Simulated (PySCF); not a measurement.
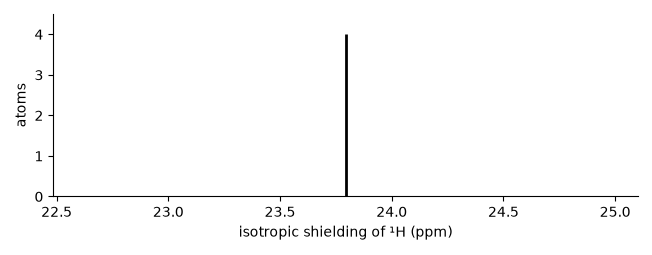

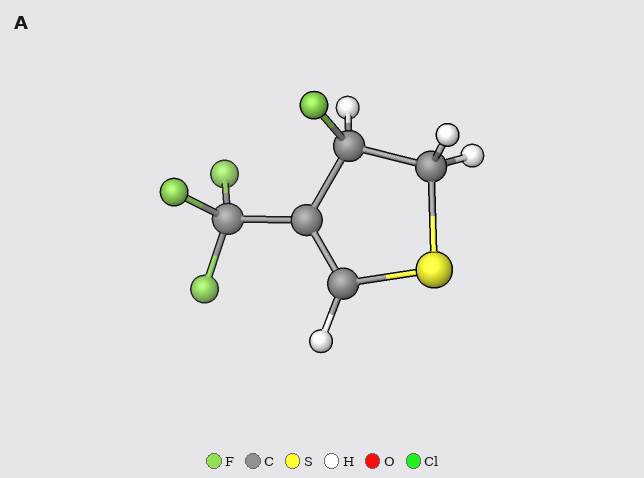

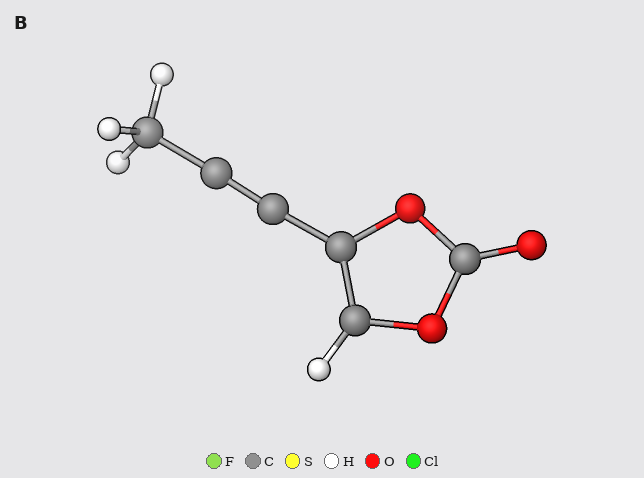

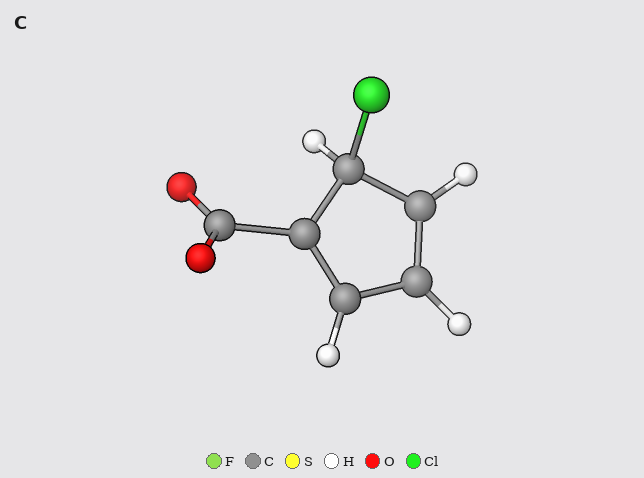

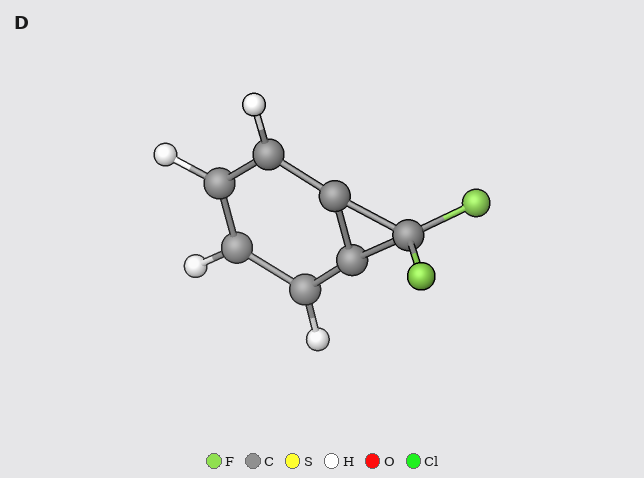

The sticks are computed shieldings of one of the molecules, for one fixed geometry (GFN2-xTB) with near-equal lines merged to their mean. Low shielding means a high chemical shift. Method: GIAO PBE0/pcSseg-1 NMR shielding, non-relativistic, gas phase (PySCF 2.14.0).

> Match the spectrum to a structure.

D, `FC1(F)c2ccccc21`. Its 4 H atoms give lines at 23.79 (4 atoms) ppm.

Run times: 4 timed runs behind this (PBE0/pcSseg-1 NMR shielding; inputs of 13 to 14 atoms) took 20 to 27 s of wall time each, on one thread of AMD EPYC 9R14 or Intel Xeon Platinum 8488C. The hosts were shared, so the times are rough.
